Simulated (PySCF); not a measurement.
CH5BO3: geometry relaxation

CH5BO3, SMILES OCB(O)O, computed with PBE0-D3(BJ)/def2-SVP geometry optimisation, gas phase (PySCF 2.14.0).

It belongs to a series of runs on one base structure; here: H on C replaced by OH.

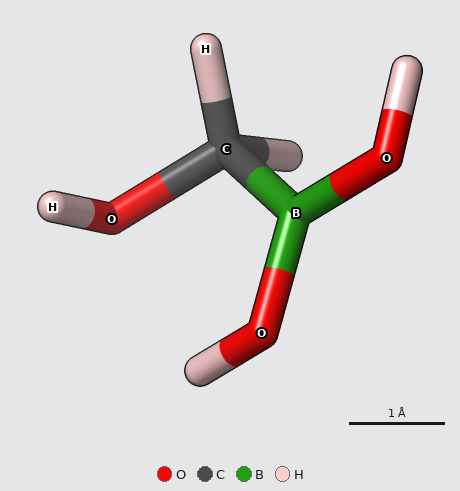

Figure 1. The input geometry (stick view, seen at a tilt). Bond lengths as drawn: B–C 1.61 Å, B–O 1.36 Å, C–H 1.09 Å, C–O 1.45 Å and H–O 0.96 to 0.98 Å.

### The input
```
{"job": {"xc": "PBE0", "basis": "def2-SVP", "d3": "d3bj", "grid": 1, "shake": 0.01, "kind": "geom"}, "charge": 0, "multiplicity": 1}
O     -0.806020    -1.531490     0.350000
C     -0.752670    -0.245720    -0.325540
B      0.649620     0.490590    -0.046990
O      0.919570     1.807280    -0.267410
O      1.682860    -0.240140     0.454060
H     -0.824640    -1.339500     1.292420
H     -0.841070    -0.484750    -1.384900
H     -1.602980     0.379310    -0.060600
H      0.153310     2.312300    -0.599090
H      1.472460    -1.168820     0.567000
```

The first line tells a small driver script what to run in PySCF; the rest is the geometry in Å.

Hardware: 1 CPU thread, shared host.

Launched with:
```bash
OMP_NUM_THREADS=1 python <driver script> task.json out
```

### Log
```
step   0  E = -291.19996824  max force = 0.017322
step   1  E = -291.20020167  max force = 0.014545
step   2  E = -291.20224633  max force = 0.004790
step   3  E = -291.20247605  max force = 0.002983
step   4  E = -291.20254442  max force = 0.000737
step   5  E = -291.20256213  max force = 0.000378
step   6  E = -291.20258830  max force = 0.000693
step   7  E = -291.20261248  max force = 0.000810
step   8  E = -291.20262651  max force = 0.000400
optimisation converged
```

### Trajectory as extended XYZ (Å, eV, eV/Å), 9 frames, from step=0 to step=8
```
10
Properties=species:S:1:pos:R:3:forces:R:3 step=0 energy=-7923.95475
O    -0.8060   -1.5315    0.3500    0.1043   0.8272  -0.3878
C    -0.7527   -0.2457   -0.3255    0.8768  -0.8908   0.7981
B     0.6496    0.4906   -0.0470    0.2717  -0.3631   0.0934
O     0.9196    1.8073   -0.2674   -0.8349   0.3403  -0.3188
O     1.6829   -0.2401    0.4541    0.0425   0.4468  -0.0359
H    -0.8246   -1.3395    1.2924   -0.0547  -0.0355   0.0838
H    -0.8411   -0.4848   -1.3849   -0.0786   0.0386  -0.4708
H    -1.6030    0.3793   -0.0606   -0.5869   0.3017   0.0806
H     0.1533    2.3123   -0.5991    0.6046  -0.4350   0.2539
H     1.4725   -1.1688    0.5670   -0.3449  -0.2302  -0.0965
10
Properties=species:S:1:pos:R:3:forces:R:3 step=1 energy=-7923.96110
O    -0.0745   -1.5682    0.6723   -0.2966   0.3599   0.1677
C    -0.5818   -0.5179   -0.1532    0.3619   0.2402  -0.0854
B     0.4562    0.7059   -0.2075    0.3379  -0.7380   0.3158
O     0.1085    1.9324   -0.6442   -0.7480   0.1065  -0.2371
O     1.7191    0.4439    0.2086   -0.1266  -0.0676  -0.0791
H    -0.1888   -1.2684    1.5875    0.0828  -0.2103  -0.2705
H    -0.6793   -0.9211   -1.1778   -0.0515  -0.1094   0.0703
H    -1.5973   -0.1762    0.1320   -0.0479  -0.2265   0.1034
H    -0.8353    1.8607   -0.8613    0.3800   0.5362  -0.0538
H     1.7254   -0.5041    0.4256    0.1080   0.1089   0.0686
10
Properties=species:S:1:pos:R:3:forces:R:3 step=2 energy=-7924.01674
O    -0.0674   -1.5772    0.6713   -0.0156   0.0691   0.0412
C    -0.5854   -0.5345   -0.1468    0.0098   0.2232  -0.0896
B     0.4352    0.6997   -0.2135    0.1618  -0.1308   0.1042
O     0.1235    1.9497   -0.6541   -0.2397  -0.2463  -0.0105
O     1.6988    0.4424    0.2019   -0.0447   0.0188  -0.0425
H    -0.1722   -1.3004    1.5888    0.0090  -0.0514  -0.0361
H    -0.6892   -0.9567   -1.1625   -0.0410  -0.0129   0.0100
H    -1.6088   -0.2324    0.1538   -0.0089  -0.0823   0.0161
H    -0.8072    1.9940   -0.9011    0.1422   0.1507  -0.0084
H     1.7250   -0.4975    0.4441    0.0270   0.0620   0.0155
10
Properties=species:S:1:pos:R:3:forces:R:3 step=3 energy=-7924.02299
O    -0.0763   -1.5807    0.6602    0.0579  -0.0959   0.0121
C    -0.5909   -0.5275   -0.1448    0.0657   0.0065   0.0301
B     0.4423    0.6899   -0.2090   -0.1534   0.0642  -0.0517
O     0.1152    1.9311   -0.6627    0.1328  -0.0527   0.0315
O     1.7102    0.4510    0.2009   -0.0635   0.0257  -0.0080
H    -0.1746   -1.3237    1.5824   -0.0281   0.0132   0.0170
H    -0.7087   -0.9464   -1.1603   -0.0147   0.0151  -0.0155
H    -1.6131   -0.2338    0.1669    0.0103   0.0231   0.0018
H    -0.8069    2.0074   -0.9189   -0.0014  -0.0102   0.0028
H     1.7550   -0.4802    0.4671   -0.0055   0.0109  -0.0200
10
Properties=species:S:1:pos:R:3:forces:R:3 step=4 energy=-7924.02485
O    -0.0663   -1.5858    0.6604    0.0372  -0.0110  -0.0243
C    -0.5908   -0.5322   -0.1411   -0.0274  -0.0176   0.0054
B     0.4315    0.6915   -0.2100   -0.0031   0.0379  -0.0078
O     0.1251    1.9349   -0.6658    0.0120  -0.0047  -0.0087
O     1.6976    0.4547    0.2020    0.0370  -0.0110   0.0250
H    -0.1709   -1.3337    1.5835   -0.0230   0.0082   0.0116
H    -0.7116   -0.9488   -1.1575   -0.0097   0.0075  -0.0036
H    -1.6136   -0.2453    0.1744    0.0078   0.0102   0.0104
H    -0.7925    2.0282   -0.9301   -0.0358  -0.0052  -0.0061
H     1.7437   -0.4765    0.4660    0.0050  -0.0142  -0.0018
10
Properties=species:S:1:pos:R:3:forces:R:3 step=5 energy=-7924.02533
O    -0.0647   -1.5870    0.6577    0.0194   0.0136  -0.0048
C    -0.5902   -0.5307   -0.1400   -0.0064  -0.0123  -0.0085
B     0.4331    0.6928   -0.2091    0.0079   0.0017   0.0042
O     0.1241    1.9339   -0.6689   -0.0079   0.0012  -0.0112
O     1.6992    0.4558    0.2053    0.0080   0.0009   0.0073
H    -0.1744   -1.3376    1.5812   -0.0119  -0.0085   0.0000
H    -0.7145   -0.9439   -1.1575   -0.0117   0.0052  -0.0008
H    -1.6113   -0.2418    0.1792    0.0055   0.0028   0.0123
H    -0.7948    2.0219   -0.9334   -0.0004  -0.0026   0.0024
H     1.7456   -0.4763    0.4672   -0.0025  -0.0020  -0.0010
10
Properties=species:S:1:pos:R:3:forces:R:3 step=6 energy=-7924.02604
O    -0.0579   -1.5902    0.6486    0.0026   0.0329   0.0148
C    -0.5896   -0.5276   -0.1369    0.0145  -0.0098  -0.0204
B     0.4352    0.6951   -0.2083    0.0220  -0.0356   0.0202
O     0.1246    1.9313   -0.6792   -0.0193   0.0184  -0.0110
O     1.6999    0.4601    0.2133   -0.0243   0.0162  -0.0124
H    -0.1781   -1.3542    1.5747   -0.0023  -0.0211  -0.0127
H    -0.7265   -0.9321   -1.1565   -0.0116  -0.0009   0.0048
H    -1.6057   -0.2368    0.1956    0.0022  -0.0022   0.0118
H    -0.7947    2.0131   -0.9460    0.0228   0.0009   0.0062
H     1.7451   -0.4718    0.4765   -0.0066   0.0011  -0.0013
10
Properties=species:S:1:pos:R:3:forces:R:3 step=7 energy=-7924.02670
O    -0.0472   -1.5935    0.6371   -0.0007   0.0292   0.0203
C    -0.5886   -0.5244   -0.1331    0.0146  -0.0046  -0.0216
B     0.4363    0.6982   -0.2076    0.0231  -0.0416   0.0191
O     0.1270    1.9293   -0.6927   -0.0188   0.0239  -0.0023
O     1.6984    0.4670    0.2238   -0.0311   0.0172  -0.0234
H    -0.1828   -1.3793    1.5662    0.0023  -0.0204  -0.0141
H    -0.7437   -0.9192   -1.1538   -0.0081  -0.0055   0.0073
H    -1.5981   -0.2335    0.2187    0.0005  -0.0009   0.0062
H    -0.7910    2.0073   -0.9650    0.0245   0.0013   0.0056
H     1.7419   -0.4648    0.4883   -0.0063   0.0014   0.0029
10
Properties=species:S:1:pos:R:3:forces:R:3 step=8 energy=-7924.02708
O    -0.0382   -1.5948    0.6293    0.0042   0.0128   0.0129
C    -0.5880   -0.5228   -0.1310    0.0047   0.0001  -0.0139
B     0.4365    0.7001   -0.2083    0.0140  -0.0206   0.0091
O     0.1296    1.9291   -0.7014   -0.0117   0.0131   0.0061
O     1.6963    0.4718    0.2296   -0.0159   0.0082  -0.0174
H    -0.1855   -1.3981    1.5602   -0.0013  -0.0105  -0.0066
H    -0.7567   -0.9130   -1.1513   -0.0037  -0.0050   0.0051
H    -1.5925   -0.2324    0.2349    0.0007   0.0006   0.0023
H    -0.7868    2.0065   -0.9784    0.0118   0.0007   0.0014
H     1.7374   -0.4592    0.4981   -0.0026   0.0006   0.0010
```

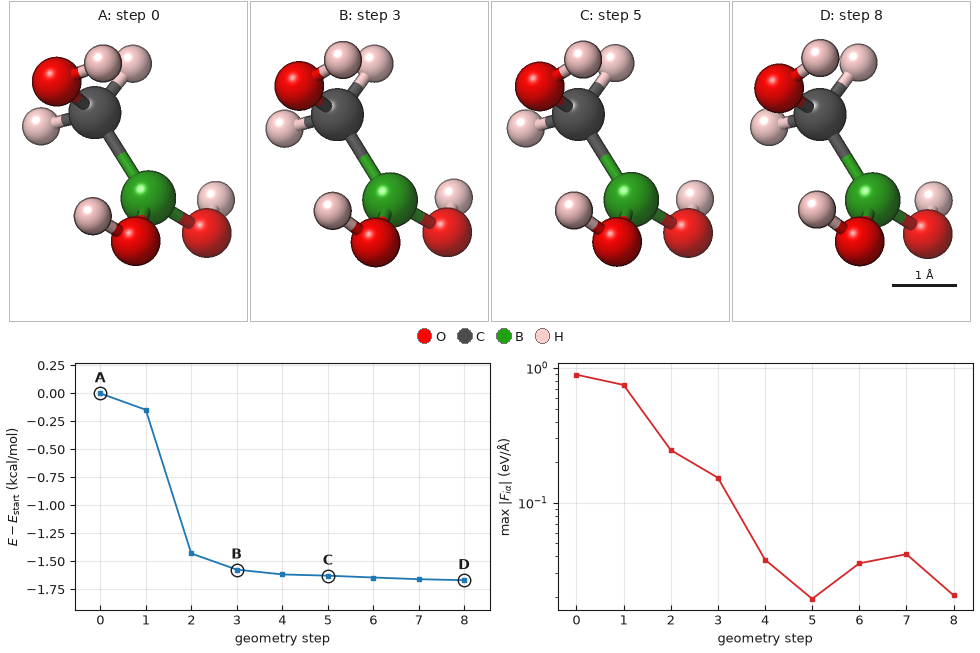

Figure 2. Frames of the relaxation (ball-and-stick view, seen at a tilt) above the curves, on which the letters mark them (steps are counted from 0).

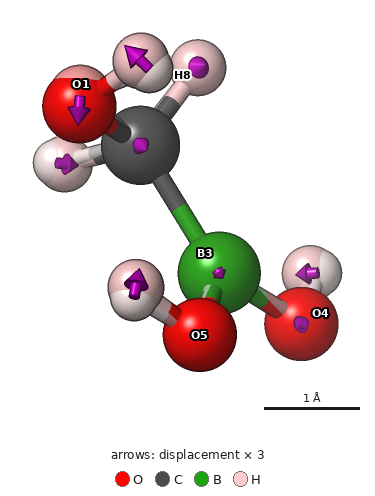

Figure 3. Start (faint) and end (solid) with the displacements as pink arrows, magnified 3 times (ball-and-stick view, seen at a tilt). The two geometries are laid on each other by the best rigid fit. After 8 geometry steps the energy has fallen by 1.67 kcal/mol. The largest force component goes from 0.89 to 0.021 eV/Å. The largest move after the best rigid fit is that of H6, 0.12 Å. Largest moves by element: H 0.12 Å, O 0.11 Å, C 0.06 Å, B 0.04 Å. Among the contacts that change: O1–C2 1.453 → 1.425 Å, C2–H7 1.090 → 1.105 Å, O4–H9 0.976 → 0.960 Å, C2–B3 1.608 → 1.597 Å. Among the angles that change: B3–O5–H10 113.4° → 106.9°, O4–B3–O5 115.3° → 118.7°, H7–C2–H8 107.4° → 105.0°. (Atoms are counted from 1 in the order of the input.)

### Key numbers

| quantity | value |
| --- | --- |
| outcome | converged |
| total energy | −291.202627 hartree |
| dipole moment | 3.01 D |
| point group | C1 |
| wall time | 24 s |
| peak memory | 0.39 GiB |

Hardware: one thread of Arm Neoverse V1. The machine was shared with other jobs.
